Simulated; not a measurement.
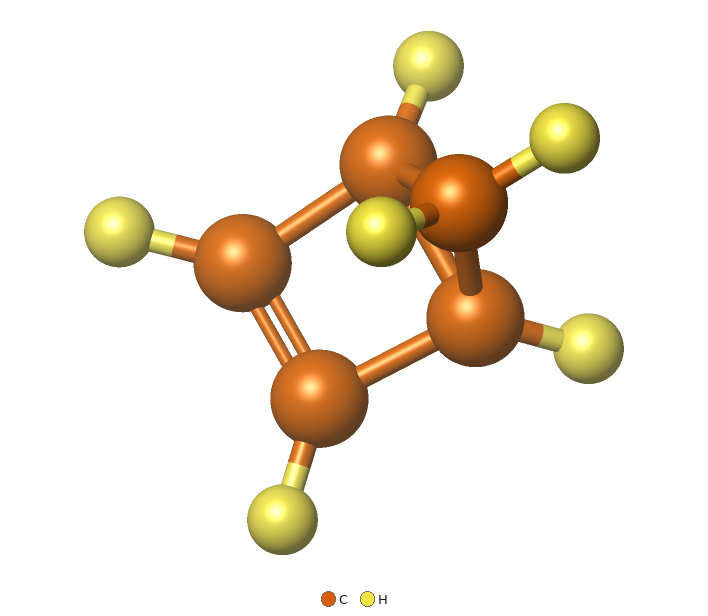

Starting geometry of the run.

Input file:

```yaml
crystal:
  periodic: [false, false, false]
  atoms:
    - {symbol: C, position_ang: [-0.775476, 0.257736, -1.077605]}
    - {symbol: C, position_ang: [-0.823309, -0.948181, -0.502264]}
    - {symbol: C, position_ang: [0.469564, -0.737174, 0.251209]}
    - {symbol: C, position_ang: [0.353270, 0.507687, 1.093197]}
    - {symbol: C, position_ang: [0.523777, 0.626767, -0.399767]}
    - {symbol: H, position_ang: [-1.478169, 0.838956, -1.662661]}
    - {symbol: H, position_ang: [-1.579762, -1.721425, -0.441036]}
    - {symbol: H, position_ang: [1.295506, -1.427616, 0.353453]}
    - {symbol: H, position_ang: [-0.604662, 0.757881, 1.537653]}
    - {symbol: H, position_ang: [1.223870, 0.759772, 1.693818]}
    - {symbol: H, position_ang: [1.395381, 1.085606, -0.845998]}
basis:
  gaussian: {orbitals: "6-31G*"}
hamiltonian: {xc: {name: revPBE}, dispersion: d4}
md: {timestep: 0.5 fs, n_steps: 20, ensemble: nvt_nose_hoover, temperature: 500, initial_velocities: maxwell_boltzmann, seed: 317}
```

It was started with:

```sh
dft run in.yaml --threads 4 --pin off --events-out ev --progress --plain --max-ram 10444MiB
```

Output (its end):

```
mean field -5277.95702077 eV, -193.9613429854 hartree, gradient 1.2e-5 eV, S^2 0.000000; 1 other end points of the search recorded, 0 dependent functions left out
the calculation of the forces begins
reference -5277.95704739 eV, -193.9613439637 hartree; 18, 18 occupied and 69, 69 virtual orbitals, 1083 factors
md step    20: t =    10.00 fs  T =   198.2 K  F+E_penalty+E_count = -5278.71330727 eV  E_kin = 0.230537 eV  conserved = -5278.48341664 eV  (49 SCF iters, 3 dispersion substeps)
Total energy: -5278.71333389 eV, -193.9891369801 hartree
Atom 0 at    -0.817653     0.275222    -1.096833 Å, force     1.127119    -1.267497     0.775124 eV/Å
Atom 1 at    -0.843599    -0.959328    -0.499640 Å, force     1.452458     1.485268    -0.274456 eV/Å
Atom 2 at     0.495881    -0.748728     0.251707 Å, force    -1.146578    -0.057436    -0.334446 eV/Å
Atom 3 at     0.327516     0.525599     1.137628 Å, force     1.653679    -0.700007    -1.869155 eV/Å
Atom 4 at     0.583962     0.634986    -0.413342 Å, force    -2.549915    -0.810555     0.668450 eV/Å
Atom 5 at    -1.571864     0.770018    -1.699429 Å, force     0.019897     0.522174    -0.211437 eV/Å
Atom 6 at    -1.457280    -1.835432    -0.528575 Å, force    -0.846819    -0.468207     0.104734 eV/Å
Atom 7 at     1.193440    -1.617583     0.288168 Å, force     0.128874     0.978839     0.420183 eV/Å
Atom 8 at    -0.588107     0.817872     1.631118 Å, force    -0.586168    -0.024914    -0.057512 eV/Å
Atom 9 at     1.239653     0.817711     1.631184 Å, force     0.539897     0.093807     0.820468 eV/Å
Atom 10 at     1.456807     1.091350    -0.862992 Å, force     0.207555     0.248528    -0.041954 eV/Å
Dipole moment:     0.058969    -0.002921     0.032427 e Å
```

The calculation finished and met its thresholds.

Timing: the calculation behind this (11 atoms in its input) took 17 s (wall time) on 4 threads of Arm Neoverse V2. The host was shared, so the time is rough. The program was a development build.
